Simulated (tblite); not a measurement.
C$_{3}$H$_{8}$Ge: geometry relaxation

The run: geometry relaxation of C$_{3}$H$_{8}$Ge, SMILES [CH2]=[Ge]([CH3])[CH3]. Method and program: GFN2-xTB geometry optimisation, gas phase (tblite 0.8.0).

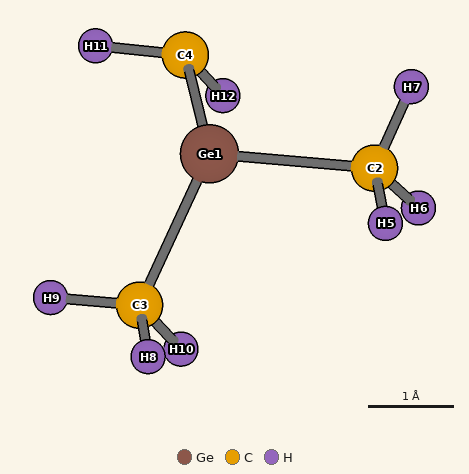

**Figure 1.** The starting structure (ball-and-stick view, seen at a tilt; atoms are numbered from 1 in the order of the input). Sticks mark near contacts. Bond lengths as drawn: C–Ge 1.99 to 2.01 Å and C–H 1.07 to 1.11 Å.

The input:
```
{"job": {"kind": "relax", "xc": "GFN2-xTB", "basis": "xTB"}, "charge": 0, "multiplicity": 1}
Ge    -0.817000    -0.045600     0.050500
C     -1.479100    -1.336000    -1.319900
C     -1.279800    -0.660600     1.886500
C     -1.586400     1.780900    -0.298100
H     -1.048800    -2.331900    -1.099500
H     -2.562100    -1.430800    -1.273400
H     -1.179500    -1.031600    -2.309000
H     -0.829900    -1.607100     2.098800
H     -0.943300     0.048700     2.629700
H     -2.383600    -0.759800     1.990000
H     -1.199000     2.478800     0.432200
H     -2.674800     1.744100    -0.183800
```

The first line tells a small driver script what to run in tblite; the rest is the geometry in Å.

Run as:
```bash
OMP_NUM_THREADS=1 python <driver script> task.json out
```

The program's output:
```
step      E/eV     max force
  0    -334.14605    1.986
  1    -334.27256    1.835
  2    -334.49083    1.660
  3    -334.60562    1.400
  4    -334.73964    0.610
  5    -334.75509    0.335
  6    -334.76574    0.314
  7    -334.77334    0.366
  8    -334.78834    0.360
  9    -334.80615    0.424
 10    -334.83466    0.592
 11    -334.87383    0.946
 12    -334.92506    1.273
 13    -334.99491    0.913
 14    -335.04873    0.406
 15    -335.06960    0.452
 16    -335.09702    0.461
 17    -335.13527    0.483
 18    -335.16496    0.471
 19    -335.20157    0.508
 20    -335.23667    0.555
 21    -335.27631    0.807
 22    -335.31767    1.276
 23    -335.37860    0.723
 24    -335.43116    0.490
 25    -335.45341    0.866
 26    -335.48473    0.606
 27    -335.54628    0.551
 28    -335.60902    0.556
 29    -335.64537    0.512
 30    -335.65764    1.010
 31    -335.69061    0.743
 32    -335.71323    0.317
 33    -335.73502    0.263
 34    -335.74413    0.268
 35    -335.74929    0.215
 36    -335.75425    0.183
 37    -335.75878    0.195
 38    -335.76359    0.210
 39    -335.76706    0.138
 40    -335.76886    0.114
 41    -335.77011    0.109
 42    -335.77151    0.103
 43    -335.77341    0.097
 44    -335.77472    0.103
 45    -335.77557    0.086
 46    -335.77632    0.074
 47    -335.77734    0.076
 48    -335.77850    0.074
 49    -335.77927    0.056
 50    -335.77956    0.043
 51    -335.77974    0.036
 52    -335.77999    0.041
 53    -335.78035    0.057
 54    -335.78080    0.063
 55    -335.78123    0.063
 56    -335.78159    0.052
 57    -335.78193    0.047
 58    -335.78231    0.057
 59    -335.78278    0.080
 60    -335.78330    0.074
 61    -335.78384    0.061
 62    -335.78439    0.068
 63    -335.78504    0.089
 64    -335.78590    0.123
 65    -335.78695    0.117
 66    -335.78781    0.063
 67    -335.78818    0.045
 68    -335.78832    0.039
 69    -335.78850    0.044
 70    -335.78884    0.066
 71    -335.78942    0.080
 72    -335.79017    0.083
 73    -335.79090    0.078
 74    -335.79149    0.070
 75    -335.79210    0.070
 76    -335.79295    0.076
 77    -335.79476    0.062
 78    -335.79742    0.078
 79    -335.79921    0.093
 80    -335.79331    0.417
 81    -335.79613    0.213
 82    -335.79162    0.297
 83    -335.80142    0.144
 84    -335.80228    0.082
 85    -335.80265    0.055
 86    -335.80308    0.047
 87    -335.80406    0.057
 88    -335.80441    0.048
 89    -335.80455    0.026
 90    -335.80459    0.021
 91    -335.80463    0.020
 92    -335.80466    0.017
 93    -335.80469    0.009
```

Trajectory as extended XYZ (Å, eV, eV/Å), 9 of the 94 frames kept, from step=0 to step=93:
```
12
Properties=species:S:1:pos:R:3:forces:R:3 step=0 energy=-334.14605
Ge   -0.8170   -0.0456    0.0505   -1.1600   1.5570  -0.4170
C    -1.4791   -1.3360   -1.3199    0.5260  -1.1000   0.3980
C    -1.2798   -0.6606    1.8865   -0.8710  -0.5220   0.3630
C    -1.5864    1.7809   -0.2981    0.8420   0.0820  -1.0600
H    -1.0488   -2.3319   -1.0995   -0.2480   0.3540  -0.2950
H    -2.5621   -1.4308   -1.2734    0.0740   0.1970   0.0860
H    -1.1795   -1.0316   -2.3090    0.0090   0.0480  -0.2220
H    -0.8299   -1.6071    2.0988    0.1160  -0.6130   0.3470
H    -0.9433    0.0487    2.6297    0.0700   0.1810   0.1100
H    -2.3836   -0.7598    1.9900    0.6390   0.0220  -0.1300
H    -1.1990    2.4788    0.4322    0.1010   0.3400   0.1540
H    -2.6748    1.7441   -0.1838   -0.0970  -0.5480   0.6670
12
Properties=species:S:1:pos:R:3:forces:R:3 step=12 energy=-334.92506
Ge   -1.3614    0.1136    0.1009    0.2650  -0.2590   0.3130
C    -1.5106   -1.3291   -1.2836    0.1390  -0.4860   0.1130
C    -1.2675   -0.7877    1.9301   -0.3020  -0.3410   0.2810
C    -1.5074    1.8926   -0.4105   -1.0320   0.7030  -0.2500
H    -0.9471   -2.2275   -0.9831   -0.3410   0.2930   0.0300
H    -2.5736   -1.5904   -1.3672    0.3830  -0.0040  -0.1540
H    -1.1097   -1.0368   -2.2557   -0.2970   0.1720   0.1660
H    -0.7754   -1.7317    2.0953    0.3030  -0.2860  -0.3270
H    -0.8881   -0.1120    2.6853    0.0020   0.3000   0.0510
H    -2.3253   -0.9726    2.1542    0.0660   0.1270   0.0470
H    -1.0719    2.6553    0.2578   -0.1670  -0.4750   0.1120
H    -2.6453    1.9756   -0.3196    0.9810   0.2560  -0.3810
12
Properties=species:S:1:pos:R:3:forces:R:3 step=23 energy=-335.37860
Ge   -1.7142    0.1262    0.1784   -0.0590  -0.3880   0.6070
C    -1.5620   -1.3021   -1.1603   -0.0170  -0.6710  -0.1980
C    -1.2717   -0.8093    1.9405   -0.2100  -0.2640   0.1060
C    -1.5369    1.8526   -0.4213   -0.2010   0.1300  -0.0200
H    -0.9385   -2.1494   -0.8146   -0.1820   0.6010  -0.2550
H    -2.5335   -1.7269   -1.4074    0.0310   0.0390  -0.1320
H    -1.1423   -0.8335   -2.0523   -0.0370  -0.3450   0.0730
H    -0.6641   -1.7041    1.7634   -0.0270   0.3260   0.0270
H    -0.8087   -0.1958    2.7153   -0.0300  -0.0120  -0.2730
H    -2.2347   -1.1683    2.3468    0.3390   0.1920  -0.1670
H    -1.1621    2.4420    0.3992   -0.1280   0.5880   0.2820
H    -2.4145    2.3179   -0.8837    0.5210  -0.1960  -0.0490
12
Properties=species:S:1:pos:R:3:forces:R:3 step=35 energy=-335.74929
Ge   -1.8277    0.0720    0.2202   -0.0150   0.0190   0.0360
C    -1.6543   -1.3249   -1.1931   -0.0440   0.0750   0.0550
C    -1.2716   -0.7952    1.9206   -0.0490   0.0090  -0.0080
C    -1.5087    1.8216   -0.1701    0.0390   0.0060   0.0150
H    -0.9938   -2.0965   -0.8031    0.0740   0.0480  -0.1770
H    -2.5865   -1.8038   -1.4762   -0.0750   0.0790   0.0400
H    -1.2272   -0.8565   -2.0750    0.0450  -0.1400  -0.0020
H    -0.5859   -1.6009    1.6755    0.0730  -0.0070   0.0910
H    -0.7871   -0.0938    2.5909    0.0000   0.0160  -0.0080
H    -2.1295   -1.2242    2.4303   -0.0070  -0.0220   0.0490
H    -1.5247    2.5809    0.6039   -0.0930  -0.1770  -0.0780
H    -1.8863    2.1705   -1.1200    0.0510   0.0940  -0.0130
12
Properties=species:S:1:pos:R:3:forces:R:3 step=46 energy=-335.77632
Ge   -1.7922    0.0479    0.2087    0.0380   0.0040  -0.0290
C    -1.6479   -1.3288   -1.2206   -0.0360   0.0100  -0.0050
C    -1.2702   -0.7838    1.9361    0.0250  -0.0080   0.0360
C    -1.4912    1.8047   -0.1488   -0.0160   0.0030  -0.0490
H    -0.9890   -2.1310   -0.8968   -0.0180   0.0180  -0.0460
H    -2.6249   -1.7496   -1.4416    0.0050  -0.0720  -0.0170
H    -1.2573   -0.8883   -2.1327    0.0040   0.0090   0.0210
H    -0.5515   -1.5789    1.7470   -0.0090   0.0420   0.0340
H    -0.8170   -0.0405    2.5840    0.0020   0.0050   0.0100
H    -2.1239   -1.2118    2.4532   -0.0240  -0.0270   0.0010
H    -1.6310    2.5327    0.6345    0.0290   0.0100   0.0590
H    -1.7873    2.1766   -1.1190    0.0000   0.0050  -0.0150
12
Properties=species:S:1:pos:R:3:forces:R:3 step=58 energy=-335.78231
Ge   -1.7630    0.0317    0.1955    0.0170   0.0150   0.0520
C    -1.6599   -1.3394   -1.2428    0.0090   0.0210  -0.0020
C    -1.2648   -0.7680    1.9510   -0.0190  -0.0140   0.0050
C    -1.4856    1.7931   -0.1506   -0.0040  -0.0050  -0.0150
H    -0.9749   -2.1310   -0.9559    0.0190  -0.0350   0.0080
H    -2.6311   -1.7801   -1.4479   -0.0180  -0.0280   0.0230
H    -1.2993   -0.8770   -2.1551    0.0010   0.0260  -0.0390
H    -0.5226   -1.5516    1.8175    0.0040   0.0300  -0.0350
H    -0.8582   -0.0081    2.6116   -0.0240   0.0120  -0.0340
H    -2.1346   -1.2078    2.4315   -0.0120  -0.0240   0.0220
H    -1.5965    2.5002    0.6575    0.0210   0.0070  -0.0010
H    -1.7928    2.1873   -1.1084    0.0060  -0.0060   0.0160
12
Properties=species:S:1:pos:R:3:forces:R:3 step=70 energy=-335.78884
Ge   -1.8023    0.0120    0.1949    0.0080   0.0450   0.0470
C    -1.6802   -1.3420   -1.2556    0.0000  -0.0210  -0.0230
C    -1.2927   -0.7582    1.9581    0.0160   0.0070  -0.0020
C    -1.4440    1.7605   -0.1454   -0.0110   0.0570  -0.0040
H    -0.9222   -2.0816   -1.0105    0.0020   0.0100  -0.0070
H    -2.6228   -1.8588   -1.4152    0.0000  -0.0050   0.0250
H    -1.4033   -0.8429   -2.1794   -0.0090  -0.0190  -0.0030
H    -0.4704   -1.4585    1.8321   -0.0040   0.0110  -0.0010
H    -0.9729    0.0475    2.6126   -0.0030  -0.0260   0.0070
H    -2.1166   -1.2816    2.4353   -0.0120  -0.0120  -0.0300
H    -1.5108    2.4679    0.6693   -0.0070  -0.0220  -0.0100
H    -1.7452    2.1851   -1.0922    0.0190  -0.0250   0.0010
12
Properties=species:S:1:pos:R:3:forces:R:3 step=81 energy=-335.79613
Ge   -1.7754    0.0693    0.1847   -0.0570   0.0490   0.0370
C    -1.7306   -1.3383   -1.2202   -0.0580  -0.1370  -0.1180
C    -1.3545   -0.7670    1.9435   -0.0390  -0.0300   0.0560
C    -1.2852    1.7882   -0.1705   -0.1290   0.0680  -0.0110
H    -0.7667   -1.8483   -1.1685   -0.1190   0.0580  -0.0600
H    -2.5163   -2.0849   -1.0736    0.1440   0.1570   0.0100
H    -1.8551   -0.9034   -2.2137    0.0730  -0.0700   0.1870
H    -0.3500   -1.1788    1.8719   -0.0220  -0.0570   0.0610
H    -1.3714   -0.0397    2.7545   -0.0170  -0.0630  -0.1340
H    -2.0485   -1.5757    2.1829    0.1250   0.1310  -0.0530
H    -1.3613    2.5068    0.6347    0.0460  -0.0330   0.0090
H    -1.5683    2.2211   -1.1216    0.0540  -0.0740   0.0150
12
Properties=species:S:1:pos:R:3:forces:R:3 step=93 energy=-335.80469
Ge   -1.7655    0.0601    0.1873    0.0010   0.0010   0.0000
C    -1.7158   -1.3386   -1.2250    0.0000  -0.0030   0.0080
C    -1.3345   -0.7688    1.9419    0.0010  -0.0030  -0.0080
C    -1.3389    1.7912   -0.1627    0.0080   0.0000   0.0010
H    -0.7923   -1.9064   -1.1383    0.0030   0.0070  -0.0030
H    -2.5486   -2.0294   -1.1222   -0.0040  -0.0020   0.0020
H    -1.7595   -0.8873   -2.2108    0.0030   0.0040  -0.0080
H    -0.3667   -1.2601    1.8762    0.0040  -0.0050  -0.0020
H    -1.2897   -0.0151    2.7212   -0.0020   0.0020   0.0080
H    -2.0757   -1.5143    2.2172   -0.0050   0.0020   0.0070
H    -1.3964    2.5087    0.6421   -0.0030   0.0020   0.0010
H    -1.5998    2.2093   -1.1231   -0.0050  -0.0050  -0.0060
```

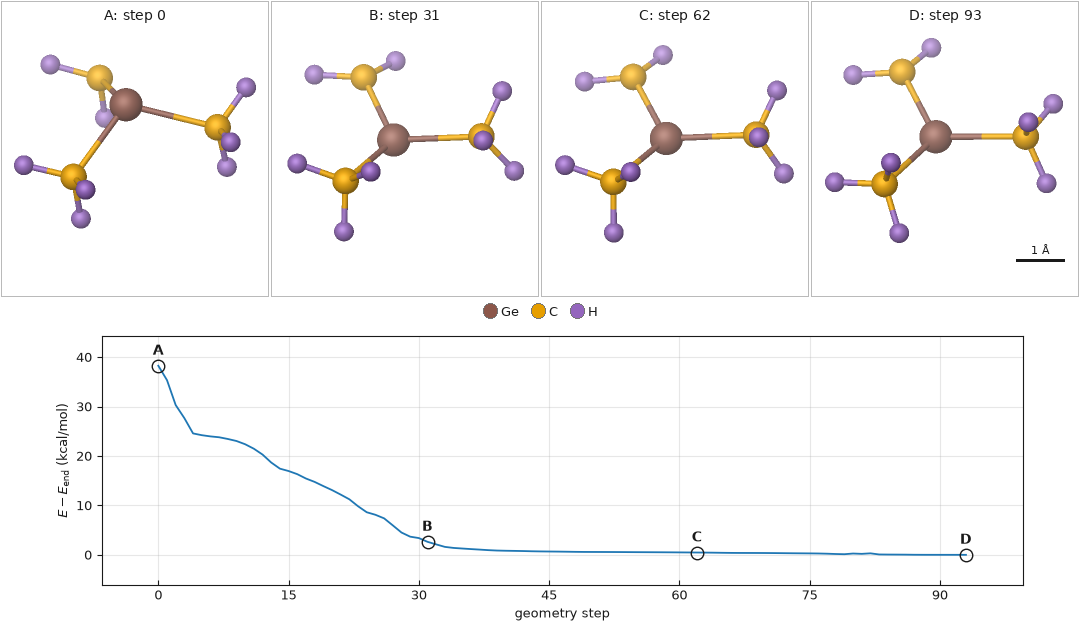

**Figure 2.** Frames of the relaxation (ball-and-stick view, seen at a tilt) above the curves, on which the letters mark them (steps are counted from 0).

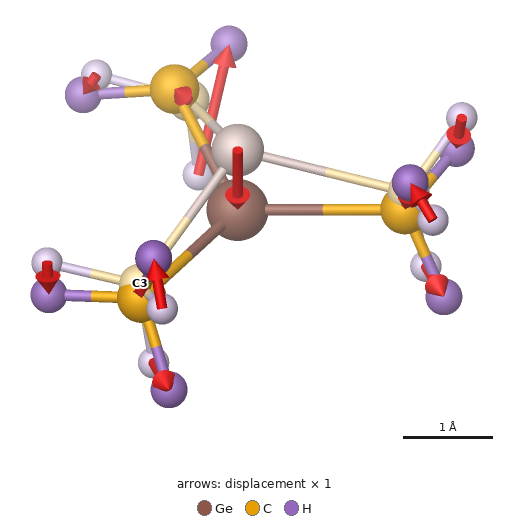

**Figure 3.** Start (faint) and end (solid) with the displacements as red arrows, at true length (ball-and-stick view, seen at a tilt). The two geometries are laid on each other by the best rigid fit. The energy falls by 38.2 kcal/mol in 93 geometry steps. Largest force component: 1.6 eV/Å at the start, 0.008 eV/Å at the end. H12 moves most after the best rigid fit: 1.53 Å. Largest moves by element: H 1.53 Å, Ge 0.96 Å, C 0.30 Å. Among the contacts that change: Ge1–C4 2.012 → 1.817 Å, C2–H5 1.107 → 1.088 Å, C3–H8 1.069 → 1.087 Å, C4–H12 1.095 → 1.079 Å. Among the angles that change: C2–Ge1–C4 109.9° → 121.8°, C3–Ge1–C4 110.6° → 121.1°, Ge1–C4–H12 109.4° → 118.9°. (Atoms are counted from 1 in the order of the input.)

Results in brief:

| quantity | value |
| --- | --- |
| outcome | converged |
| total energy | −335.8047 eV |
| hardware | 1 CPU thread, shared host |
| wall time | 0.64 s |
| peak memory | 0.84 GiB |

Hardware used: one thread of Arm Neoverse N1. The machine was shared with other jobs.
